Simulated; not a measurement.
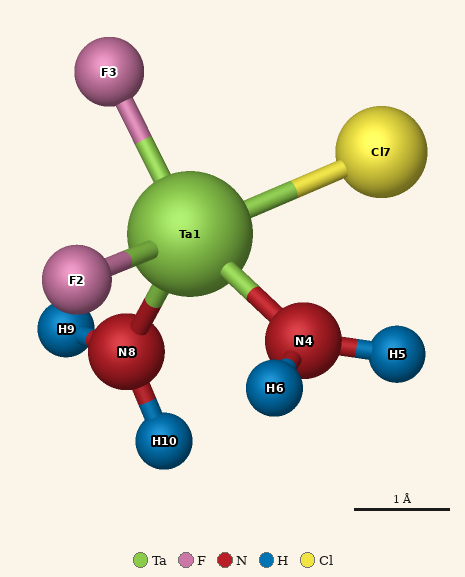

Fig. 1: The starting structure (ball-and-stick view, seen at a tilt; atoms are numbered from 1 in the order of the input). Sticks mark near contacts. Bond lengths as drawn: Cl–Ta 2.35 Å, F–Ta 1.89 to 1.91 Å, H–N 1.01 to 1.03 Å and N–Ta 1.95 to 1.96 Å.

**TaN2H4ClF2: molecular dynamics (part 1 of 2)**

TaN2H4ClF2, computed with RKS B3LYP-D4/def2-SVP.

It belongs to a series of runs on one base structure; here: dynamics from the last frame of an earlier run. Figures and captions count atoms from 1; the log counts them from 0 in places.

## Output
```
Engine: dft, aarch64-unknown-linux-gnu
Functional definition: B3LYP
  parameter a0 = 0.2
  parameter ax = 0.72
  parameter ac = 0.81
  exchange = (1 - a0 - ax)*slater_x + ax*b88_x + a0*exact_x
  correlation = (1 - ac)*vwn_rpa_c + ac*lyp_c
1338 factors; integrals over basis functions are off by at most 3.0e-4 eV
mean field evaluation 1: about -22534.0714 eV, gradient 9.4e1 eV
mean field evaluation 2: about -22438.2545 eV, gradient 2.3e2 eV
mean field evaluation 4: about -22550.7320 eV, gradient 1.2e1 eV
mean field evaluation 8: about -22551.1458 eV, gradient 5.1e-1 eV
mean field evaluation 16: about -22551.1463 eV, gradient 7.7e-5 eV
mean field -22551.14632225 eV, -828.7393416266 hartree, gradient 7.8e-5 eV, S^2 0.000000; 0 other end points of the search recorded, 0 dependent functions left out
the calculation of the forces begins
reference -22551.14663964 eV, -828.7393532907 hartree; 33, 33 occupied and 93, 93 virtual orbitals, 1338 factors
md step     0: t =     0.00 fs  T =  2000.0 K  F+E_penalty+E_count = -22551.49926769 eV  E_kin = 2.068160 eV  conserved = -22549.43110771 eV  (29 SCF iters)
these checks for a lower state are left out or cut short: starts, cluster_reference, orbital_swaps, neighbouring_geometries, increment
1338 factors; integrals over basis functions are off by at most 3.0e-4 eV
mean field -22551.13457007 eV, -828.7389097420 hartree, gradient 1.3e-5 eV, S^2 0.000000; 0 other end points of the search recorded, 0 dependent functions left out
the calculation of the forces begins
reference -22551.13488720 eV, -828.7389213965 hartree; 33, 33 occupied and 93, 93 virtual orbitals, 1338 factors
md step     1: t =     0.25 fs  T =  1989.2 K  F+E_penalty+E_count = -22551.48800903 eV  E_kin = 2.056951 eV  conserved = -22549.43105782 eV  (34 SCF iters, 3 dispersion substeps)
[... from here on the SCF iterations and repeated set-up lines of each step are left out, up to the last step ...]
md step     2: t =     0.50 fs  T =  1962.4 K  F+E_penalty+E_count = -22551.46014593 eV  E_kin = 2.029254 eV  conserved = -22549.43089168 eV  (34 SCF iters, 3 dispersion substeps)
md step     3: t =     0.75 fs  T =  1922.3 K  F+E_penalty+E_count = -22551.41840390 eV  E_kin = 1.987787 eV  conserved = -22549.43061739 eV  (34 SCF iters, 3 dispersion substeps)
md step     4: t =     1.00 fs  T =  1873.1 K  F+E_penalty+E_count = -22551.36718240 eV  E_kin = 1.936919 eV  conserved = -22549.43026324 eV  (34 SCF iters, 3 dispersion substeps)
md step     5: t =     1.25 fs  T =  1820.2 K  F+E_penalty+E_count = -22551.31210429 eV  E_kin = 1.882228 eV  conserved = -22549.42987662 eV  (34 SCF iters, 3 dispersion substeps)
md step     6: t =     1.50 fs  T =  1769.5 K  F+E_penalty+E_count = -22551.25927652 eV  E_kin = 1.829759 eV  conserved = -22549.42951758 eV  (34 SCF iters, 3 dispersion substeps)
md step     7: t =     1.75 fs  T =  1726.3 K  F+E_penalty+E_count = -22551.21436226 eV  E_kin = 1.785115 eV  conserved = -22549.42924765 eV  (33 SCF iters, 3 dispersion substeps)
md step     8: t =     2.00 fs  T =  1694.8 K  F+E_penalty+E_count = -22551.18163561 eV  E_kin = 1.752520 eV  conserved = -22549.42911583 eV  (33 SCF iters, 3 dispersion substeps)
md step     9: t =     2.25 fs  T =  1676.9 K  F+E_penalty+E_count = -22551.16322575 eV  E_kin = 1.734079 eV  conserved = -22549.42914697 eV  (33 SCF iters, 3 dispersion substeps)
md step    10: t =     2.50 fs  T =  1672.4 K  F+E_penalty+E_count = -22551.15873325 eV  E_kin = 1.729399 eV  conserved = -22549.42933385 eV  (33 SCF iters, 3 dispersion substeps)
md step    11: t =     2.75 fs  T =  1678.5 K  F+E_penalty+E_count = -22551.16532809 eV  E_kin = 1.735689 eV  conserved = -22549.42963909 eV  (33 SCF iters, 3 dispersion substeps)
md step    12: t =     3.00 fs  T =  1690.7 K  F+E_penalty+E_count = -22551.17831399 eV  E_kin = 1.748310 eV  conserved = -22549.43000353 eV  (34 SCF iters, 3 dispersion substeps)
md step    13: t =     3.25 fs  T =  1703.6 K  F+E_penalty+E_count = -22551.19202717 eV  E_kin = 1.761666 eV  conserved = -22549.43036093 eV  (34 SCF iters, 3 dispersion substeps)
md step    14: t =     3.50 fs  T =  1711.9 K  F+E_penalty+E_count = -22551.20085174 eV  E_kin = 1.770199 eV  conserved = -22549.43065285 eV  (34 SCF iters, 3 dispersion substeps)
md step    15: t =     3.75 fs  T =  1711.0 K  F+E_penalty+E_count = -22551.20012479 eV  E_kin = 1.769284 eV  conserved = -22549.43084054 eV  (34 SCF iters, 3 dispersion substeps)
md step    16: t =     4.00 fs  T =  1698.0 K  F+E_penalty+E_count = -22551.18675787 eV  E_kin = 1.755850 eV  conserved = -22549.43090774 eV  (34 SCF iters, 3 dispersion substeps)
md step    17: t =     4.25 fs  T =  1671.7 K  F+E_penalty+E_count = -22551.15950861 eV  E_kin = 1.728648 eV  conserved = -22549.43086048 eV  (30 SCF iters, 3 dispersion substeps)
md step    18: t =     4.50 fs  T =  1632.6 K  F+E_penalty+E_count = -22551.11892100 eV  E_kin = 1.688202 eV  conserved = -22549.43071944 eV  (34 SCF iters, 3 dispersion substeps)
md step    19: t =     4.75 fs  T =  1582.6 K  F+E_penalty+E_count = -22551.06702806 eV  E_kin = 1.636515 eV  conserved = -22549.43051329 eV  (35 SCF iters, 3 dispersion substeps)
md step    20: t =     5.00 fs  T =  1524.7 K  F+E_penalty+E_count = -22551.00692372 eV  E_kin = 1.576652 eV  conserved = -22549.43027198 eV  (35 SCF iters, 3 dispersion substeps)
md step    21: t =     5.25 fs  T =  1462.4 K  F+E_penalty+E_count = -22550.94230297 eV  E_kin = 1.512281 eV  conserved = -22549.43002240 eV  (34 SCF iters, 3 dispersion substeps)
md step    22: t =     5.50 fs  T =  1399.6 K  F+E_penalty+E_count = -22550.87703874 eV  E_kin = 1.447252 eV  conserved = -22549.42978632 eV  (34 SCF iters, 3 dispersion substeps)
md step    23: t =     5.75 fs  T =  1339.6 K  F+E_penalty+E_count = -22550.81483250 eV  E_kin = 1.385253 eV  conserved = -22549.42957969 eV  (34 SCF iters, 3 dispersion substeps)
md step    24: t =     6.00 fs  T =  1285.7 K  F+E_penalty+E_count = -22550.75895065 eV  E_kin = 1.329537 eV  conserved = -22549.42941331 eV  (34 SCF iters, 3 dispersion substeps)
md step    25: t =     6.25 fs  T =  1240.5 K  F+E_penalty+E_count = -22550.71204154 eV  E_kin = 1.282748 eV  conserved = -22549.42929343 eV  (34 SCF iters, 3 dispersion substeps)
md step    26: t =     6.50 fs  T =  1205.7 K  F+E_penalty+E_count = -22550.67602171 eV  E_kin = 1.246798 eV  conserved = -22549.42922368 eV  (35 SCF iters, 3 dispersion substeps)
md step    27: t =     6.75 fs  T =  1182.5 K  F+E_penalty+E_count = -22550.65201264 eV  E_kin = 1.222808 eV  conserved = -22549.42920481 eV  (35 SCF iters, 3 dispersion substeps)
md step    28: t =     7.00 fs  T =  1171.2 K  F+E_penalty+E_count = -22550.64031882 eV  E_kin = 1.211082 eV  conserved = -22549.42923677 eV  (34 SCF iters, 3 dispersion substeps)
md step    29: t =     7.25 fs  T =  1171.2 K  F+E_penalty+E_count = -22550.64043063 eV  E_kin = 1.211113 eV  conserved = -22549.42931731 eV  (34 SCF iters, 3 dispersion substeps)
md step    30: t =     7.50 fs  T =  1181.3 K  F+E_penalty+E_count = -22550.65105336 eV  E_kin = 1.221609 eV  conserved = -22549.42944418 eV  (34 SCF iters, 3 dispersion substeps)
md step    31: t =     7.75 fs  T =  1199.7 K  F+E_penalty+E_count = -22550.67015422 eV  E_kin = 1.240541 eV  conserved = -22549.42961307 eV  (34 SCF iters, 3 dispersion substeps)
md step    32: t =     8.00 fs  T =  1223.5 K  F+E_penalty+E_count = -22550.69503811 eV  E_kin = 1.265220 eV  conserved = -22549.42981767 eV  (34 SCF iters, 3 dispersion substeps)
md step    33: t =     8.25 fs  T =  1249.8 K  F+E_penalty+E_count = -22550.72245849 eV  E_kin = 1.292410 eV  conserved = -22549.43004840 eV  (34 SCF iters, 3 dispersion substeps)
md step    34: t =     8.50 fs  T =  1275.0 K  F+E_penalty+E_count = -22550.74877844 eV  E_kin = 1.318486 eV  conserved = -22549.43029232 eV  (34 SCF iters, 3 dispersion substeps)
md step    35: t =     8.75 fs  T =  1295.5 K  F+E_penalty+E_count = -22550.77019168 eV  E_kin = 1.339661 eV  conserved = -22549.43053091 eV  (31 SCF iters, 3 dispersion substeps)
md step    36: t =     9.00 fs  T =  1307.7 K  F+E_penalty+E_count = -22550.78301743 eV  E_kin = 1.352276 eV  conserved = -22549.43074153 eV  (34 SCF iters, 3 dispersion substeps)
md step    37: t =     9.25 fs  T =  1308.6 K  F+E_penalty+E_count = -22550.78406198 eV  E_kin = 1.353164 eV  conserved = -22549.43089789 eV  (34 SCF iters, 3 dispersion substeps)
md step    38: t =     9.50 fs  T =  1295.9 K  F+E_penalty+E_count = -22550.77102872 eV  E_kin = 1.340056 eV  conserved = -22549.43097311 eV  (34 SCF iters, 3 dispersion substeps)
md step    39: t =     9.75 fs  T =  1268.7 K  F+E_penalty+E_count = -22550.74292894 eV  E_kin = 1.311985 eV  conserved = -22549.43094429 eV  (34 SCF iters, 3 dispersion substeps)
md step    40: t =    10.00 fs  T =  1227.8 K  F+E_penalty+E_count = -22550.70042010 eV  E_kin = 1.269621 eV  conserved = -22549.43079889 eV  (34 SCF iters, 3 dispersion substeps)
md step    41: t =    10.25 fs  T =  1175.4 K  F+E_penalty+E_count = -22550.64597743 eV  E_kin = 1.215436 eV  conserved = -22549.43054104 eV  (34 SCF iters, 3 dispersion substeps)
md step    42: t =    10.50 fs  T =  1115.6 K  F+E_penalty+E_count = -22550.58380559 eV  E_kin = 1.153610 eV  conserved = -22549.43019544 eV  (34 SCF iters, 3 dispersion substeps)
md step    43: t =    10.75 fs  T =  1053.7 K  F+E_penalty+E_count = -22550.51943206 eV  E_kin = 1.089624 eV  conserved = -22549.42980799 eV  (34 SCF iters, 3 dispersion substeps)
md step    44: t =    11.00 fs  T =   995.6 K  F+E_penalty+E_count = -22550.45898591 eV  E_kin = 1.029547 eV  conserved = -22549.42943908 eV  (34 SCF iters, 3 dispersion substeps)
md step    45: t =    11.25 fs  T =   946.8 K  F+E_penalty+E_count = -22550.40825957 eV  E_kin = 0.979107 eV  conserved = -22549.42915255 eV  (33 SCF iters, 3 dispersion substeps)
md step    46: t =    11.50 fs  T =   911.7 K  F+E_penalty+E_count = -22550.37172793 eV  E_kin = 0.942727 eV  conserved = -22549.42900102 eV  (33 SCF iters, 3 dispersion substeps)
md step    47: t =    11.75 fs  T =   892.3 K  F+E_penalty+E_count = -22550.35174462 eV  E_kin = 0.922732 eV  conserved = -22549.42901273 eV  (34 SCF iters, 3 dispersion substeps)
md step    48: t =    12.00 fs  T =   888.6 K  F+E_penalty+E_count = -22550.34811307 eV  E_kin = 0.918930 eV  conserved = -22549.42918331 eV  (34 SCF iters, 3 dispersion substeps)
md step    49: t =    12.25 fs  T =   898.1 K  F+E_penalty+E_count = -22550.35814888 eV  E_kin = 0.928671 eV  conserved = -22549.42947752 eV  (34 SCF iters, 3 dispersion substeps)
md step    50: t =    12.50 fs  T =   916.2 K  F+E_penalty+E_count = -22550.37721947 eV  E_kin = 0.947382 eV  conserved = -22549.42983747 eV  (34 SCF iters, 3 dispersion substeps)
md step    51: t =    12.75 fs  T =   937.5 K  F+E_penalty+E_count = -22550.39962975 eV  E_kin = 0.969433 eV  conserved = -22549.43019711 eV  (34 SCF iters, 3 dispersion substeps)
md step    52: t =    13.00 fs  T =   956.5 K  F+E_penalty+E_count = -22550.41963788 eV  E_kin = 0.989141 eV  conserved = -22549.43049733 eV  (34 SCF iters, 3 dispersion substeps)
md step    53: t =    13.25 fs  T =   968.7 K  F+E_penalty+E_count = -22550.43237471 eV  E_kin = 1.001678 eV  conserved = -22549.43069693 eV  (34 SCF iters, 3 dispersion substeps)
md step    54: t =    13.50 fs  T =   970.6 K  F+E_penalty+E_count = -22550.43449585 eV  E_kin = 1.003718 eV  conserved = -22549.43077776 eV  (32 SCF iters, 3 dispersion substeps)
md step    55: t =    13.75 fs  T =   961.0 K  F+E_penalty+E_count = -22550.42448726 eV  E_kin = 0.993744 eV  conserved = -22549.43074319 eV  (34 SCF iters, 3 dispersion substeps)
md step    56: t =    14.00 fs  T =   940.0 K  F+E_penalty+E_count = -22550.40263972 eV  E_kin = 0.972027 eV  conserved = -22549.43061265 eV  (34 SCF iters, 3 dispersion substeps)
md step    57: t =    14.25 fs  T =   909.4 K  F+E_penalty+E_count = -22550.37077154 eV  E_kin = 0.940357 eV  conserved = -22549.43041418 eV  (34 SCF iters, 3 dispersion substeps)
md step    58: t =    14.50 fs  T =   871.9 K  F+E_penalty+E_count = -22550.33180645 eV  E_kin = 0.901628 eV  conserved = -22549.43017853 eV  (34 SCF iters, 3 dispersion substeps)
md step    59: t =    14.75 fs  T =   831.0 K  F+E_penalty+E_count = -22550.28930372 eV  E_kin = 0.859370 eV  conserved = -22549.42993390 eV  (34 SCF iters, 3 dispersion substeps)
md step    60: t =    15.00 fs  T =   790.4 K  F+E_penalty+E_count = -22550.24701684 eV  E_kin = 0.817314 eV  conserved = -22549.42970326 eV  (35 SCF iters, 3 dispersion substeps)
md step    61: t =    15.25 fs  T =   753.3 K  F+E_penalty+E_count = -22550.20852467 eV  E_kin = 0.779021 eV  conserved = -22549.42950361 eV  (34 SCF iters, 3 dispersion substeps)
md step    62: t =    15.50 fs  T =   723.0 K  F+E_penalty+E_count = -22550.17695304 eV  E_kin = 0.747607 eV  conserved = -22549.42934602 eV  (34 SCF iters, 3 dispersion substeps)
md step    63: t =    15.75 fs  T =   701.6 K  F+E_penalty+E_count = -22550.15478682 eV  E_kin = 0.725550 eV  conserved = -22549.42923662 eV  (34 SCF iters, 3 dispersion substeps)
md step    64: t =    16.00 fs  T =   691.0 K  F+E_penalty+E_count = -22550.14376097 eV  E_kin = 0.714583 eV  conserved = -22549.42917768 eV  (34 SCF iters, 3 dispersion substeps)
md step    65: t =    16.25 fs  T =   692.1 K  F+E_penalty+E_count = -22550.14481376 eV  E_kin = 0.715645 eV  conserved = -22549.42916881 eV  (35 SCF iters, 3 dispersion substeps)
md step    66: t =    16.50 fs  T =   704.9 K  F+E_penalty+E_count = -22550.15808533 eV  E_kin = 0.728877 eV  conserved = -22549.42920795 eV  (34 SCF iters, 3 dispersion substeps)
md step    67: t =    16.75 fs  T =   728.8 K  F+E_penalty+E_count = -22550.18294700 eV  E_kin = 0.753655 eV  conserved = -22549.42929174 eV  (35 SCF iters, 3 dispersion substeps)
md step    68: t =    17.00 fs  T =   762.6 K  F+E_penalty+E_count = -22550.21805296 eV  E_kin = 0.788636 eV  conserved = -22549.42941646 eV  (34 SCF iters, 3 dispersion substeps)
md step    69: t =    17.25 fs  T =   804.4 K  F+E_penalty+E_count = -22550.26140798 eV  E_kin = 0.831831 eV  conserved = -22549.42957669 eV  (35 SCF iters, 3 dispersion substeps)
md step    70: t =    17.50 fs  T =   851.7 K  F+E_penalty+E_count = -22550.31045779 eV  E_kin = 0.880692 eV  conserved = -22549.42976582 eV  (36 SCF iters, 3 dispersion substeps)
md step    71: t =    17.75 fs  T =   901.5 K  F+E_penalty+E_count = -22550.36220518 eV  E_kin = 0.932231 eV  conserved = -22549.42997467 eV  (36 SCF iters, 3 dispersion substeps)
md step    72: t =    18.00 fs  T =   950.8 K  F+E_penalty+E_count = -22550.41336489 eV  E_kin = 0.983174 eV  conserved = -22549.43019116 eV  (36 SCF iters, 3 dispersion substeps)
md step    73: t =    18.25 fs  T =   996.2 K  F+E_penalty+E_count = -22550.46056506 eV  E_kin = 1.030165 eV  conserved = -22549.43039995 eV  (32 SCF iters, 3 dispersion substeps)
md step    74: t =    18.50 fs  T =  1034.8 K  F+E_penalty+E_count = -22550.50059870 eV  E_kin = 1.070017 eV  conserved = -22549.43058181 eV  (36 SCF iters, 3 dispersion substeps)
md step    75: t =    18.75 fs  T =  1063.8 K  F+E_penalty+E_count = -22550.53072213 eV  E_kin = 1.100006 eV  conserved = -22549.43071642 eV  (36 SCF iters, 3 dispersion substeps)
md step    76: t =    19.00 fs  T =  1081.3 K  F+E_penalty+E_count = -22550.54897379 eV  E_kin = 1.118190 eV  conserved = -22549.43078404 eV  (36 SCF iters, 3 dispersion substeps)
md step    77: t =    19.25 fs  T =  1086.7 K  F+E_penalty+E_count = -22550.55447685 eV  E_kin = 1.123708 eV  conserved = -22549.43076892 eV  (36 SCF iters, 3 dispersion substeps)
md step    78: t =    19.50 fs  T =  1080.2 K  F+E_penalty+E_count = -22550.54767033 eV  E_kin = 1.117007 eV  conserved = -22549.43066378 eV  (34 SCF iters, 3 dispersion substeps)
md step    79: t =    19.75 fs  T =  1063.7 K  F+E_penalty+E_count = -22550.53040502 eV  E_kin = 1.099931 eV  conserved = -22549.43047354 eV  (35 SCF iters, 3 dispersion substeps)
md step    80: t =    20.00 fs  T =  1040.2 K  F+E_penalty+E_count = -22550.50584858 eV  E_kin = 1.075631 eV  conserved = -22549.43021759 eV  (35 SCF iters, 3 dispersion substeps)
md step    81: t =    20.25 fs  T =  1013.7 K  F+E_penalty+E_count = -22550.47816814 eV  E_kin = 1.048239 eV  conserved = -22549.42992933 eV  (35 SCF iters, 3 dispersion substeps)
md step    82: t =    20.50 fs  T =   988.7 K  F+E_penalty+E_count = -22550.45199860 eV  E_kin = 1.022346 eV  conserved = -22549.42965282 eV  (34 SCF iters, 3 dispersion substeps)
md step    83: t =    20.75 fs  T =   969.3 K  F+E_penalty+E_count = -22550.43175321 eV  E_kin = 1.002318 eV  conserved = -22549.42943568 eV  (35 SCF iters, 3 dispersion substeps)
md step    84: t =    21.00 fs  T =   958.9 K  F+E_penalty+E_count = -22550.42088325 eV  E_kin = 0.991563 eV  conserved = -22549.42932013 eV  (34 SCF iters, 3 dispersion substeps)
md step    85: t =    21.25 fs  T =   959.2 K  F+E_penalty+E_count = -22550.42122793 eV  E_kin = 0.991895 eV  conserved = -22549.42933285 eV  (35 SCF iters, 3 dispersion substeps)
md step    86: t =    21.50 fs  T =   970.1 K  F+E_penalty+E_count = -22550.43260729 eV  E_kin = 1.003130 eV  conserved = -22549.42947684 eV  (35 SCF iters, 3 dispersion substeps)
md step    87: t =    21.75 fs  T =   989.3 K  F+E_penalty+E_count = -22550.45277851 eV  E_kin = 1.023050 eV  conserved = -22549.42972853 eV  (35 SCF iters, 3 dispersion substeps)
md step    88: t =    22.00 fs  T =  1013.2 K  F+E_penalty+E_count = -22550.47779800 eV  E_kin = 1.047756 eV  conserved = -22549.43004207 eV  (35 SCF iters, 3 dispersion substeps)
md step    89: t =    22.25 fs  T =  1037.0 K  F+E_penalty+E_count = -22550.50272340 eV  E_kin = 1.072363 eV  conserved = -22549.43036032 eV  (34 SCF iters, 3 dispersion substeps)
md step    90: t =    22.50 fs  T =  1055.9 K  F+E_penalty+E_count = -22550.52249209 eV  E_kin = 1.091864 eV  conserved = -22549.43062844 eV  (34 SCF iters, 3 dispersion substeps)
md step    91: t =    22.75 fs  T =  1065.6 K  F+E_penalty+E_count = -22550.53276869 eV  E_kin = 1.101962 eV  conserved = -22549.43080632 eV  (35 SCF iters, 3 dispersion substeps)
md step    92: t =    23.00 fs  T =  1063.5 K  F+E_penalty+E_count = -22550.53057917 eV  E_kin = 1.099705 eV  conserved = -22549.43087439 eV  (32 SCF iters, 3 dispersion substeps)
md step    93: t =    23.25 fs  T =  1048.1 K  F+E_penalty+E_count = -22550.51463335 eV  E_kin = 1.083799 eV  conserved = -22549.43083403 eV  (35 SCF iters, 3 dispersion substeps)
md step    94: t =    23.50 fs  T =  1019.9 K  F+E_penalty+E_count = -22550.48532953 eV  E_kin = 1.054627 eV  conserved = -22549.43070249 eV  (34 SCF iters, 3 dispersion substeps)
md step    95: t =    23.75 fs  T =   980.6 K  F+E_penalty+E_count = -22550.44451063 eV  E_kin = 1.014004 eV  conserved = -22549.43050628 eV  (34 SCF iters, 3 dispersion substeps)
md step    96: t =    24.00 fs  T =   933.0 K  F+E_penalty+E_count = -22550.39507196 eV  E_kin = 0.964798 eV  conserved = -22549.43027394 eV  (35 SCF iters, 3 dispersion substeps)
md step    97: t =    24.25 fs  T =   880.5 K  F+E_penalty+E_count = -22550.34052215 eV  E_kin = 0.910490 eV  conserved = -22549.43003200 eV  (35 SCF iters, 3 dispersion substeps)
md step    98: t =    24.50 fs  T =   826.6 K  F+E_penalty+E_count = -22550.28456942 eV  E_kin = 0.854767 eV  conserved = -22549.42980192 eV  (35 SCF iters, 3 dispersion substeps)
md step    99: t =    24.75 fs  T =   774.8 K  F+E_penalty+E_count = -22550.23077863 eV  E_kin = 0.801179 eV  conserved = -22549.42959944 eV  (35 SCF iters, 3 dispersion substeps)
md step   100: t =    25.00 fs  T =   728.1 K  F+E_penalty+E_count = -22550.18231494 eV  E_kin = 0.752880 eV  conserved = -22549.42943485 eV  (35 SCF iters, 3 dispersion substeps)
md step   101: t =    25.25 fs  T =   689.0 K  F+E_penalty+E_count = -22550.14177064 eV  E_kin = 0.712457 eV  conserved = -22549.42931350 eV  (35 SCF iters, 3 dispersion substeps)
md step   102: t =    25.50 fs  T =   659.4 K  F+E_penalty+E_count = -22550.11106366 eV  E_kin = 0.681826 eV  conserved = -22549.42923790 eV  (35 SCF iters, 3 dispersion substeps)
md step   103: t =    25.75 fs  T =   640.4 K  F+E_penalty+E_count = -22550.09138764 eV  E_kin = 0.662179 eV  conserved = -22549.42920882 eV  (35 SCF iters, 3 dispersion substeps)
md step   104: t =    26.00 fs  T =   632.4 K  F+E_penalty+E_count = -22550.08319759 eV  E_kin = 0.653972 eV  conserved = -22549.42922519 eV  (35 SCF iters, 3 dispersion substeps)
md step   105: t =    26.25 fs  T =   635.3 K  F+E_penalty+E_count = -22550.08622116 eV  E_kin = 0.656936 eV  conserved = -22549.42928531 eV  (35 SCF iters, 3 dispersion substeps)
md step   106: t =    26.50 fs  T =   648.0 K  F+E_penalty+E_count = -22550.09948649 eV  E_kin = 0.670100 eV  conserved = -22549.42938656 eV  (35 SCF iters, 3 dispersion substeps)
md step   107: t =    26.75 fs  T =   669.0 K  F+E_penalty+E_count = -22550.12136784 eV  E_kin = 0.691843 eV  conserved = -22549.42952524 eV  (35 SCF iters, 3 dispersion substeps)
md step   108: t =    27.00 fs  T =   696.2 K  F+E_penalty+E_count = -22550.14965335 eV  E_kin = 0.719958 eV  conserved = -22549.42969555 eV  (36 SCF iters, 3 dispersion substeps)
md step   109: t =    27.25 fs  T =   727.0 K  F+E_penalty+E_count = -22550.18164604 eV  E_kin = 0.751757 eV  conserved = -22549.42988913 eV  (36 SCF iters, 3 dispersion substeps)
```

Time and hardware: the B3LYP-D4/def2-SVP dynamics run behind this (10 atoms in its input) took 11 min (wall time) on 2 threads of Arm Neoverse V2, with a peak memory of 0.33 GiB. Launch command: `dft run input.yaml --threads 2 --pin off --max-ram 3072MiB --backend cpu --events-out ev --progress --plain --runs-dir out`. The host was shared with other jobs. The program was a development build.
